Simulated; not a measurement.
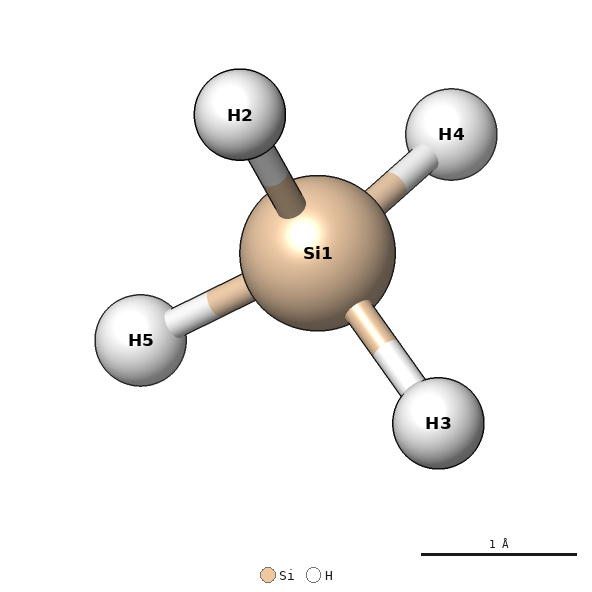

Orthographic view with a scale bar. The computed structure is the end point of a PBE0-D4/def2-TZVP optimisation. No frequency run is at hand to confirm it as a minimum.

Reconstruct the coordinates (Å) as seen: x to the right, y up, z towards the viewer, origin at the mean of the atomic positions.

```xyz
5
SiH4
Si   0.00   0.00   0.00
H   -0.50   0.90   1.07
H    0.78  -1.10   0.61
H    0.87   0.77  -0.93
H   -1.15  -0.57  -0.75
```

Cost: the PBE0-D4/def2-TZVP relaxation behind this (5 atoms in its input) needed 3 s (wall time) on 2 threads of Arm Neoverse N1. The host was shared, so the time is rough. The program was a development build.
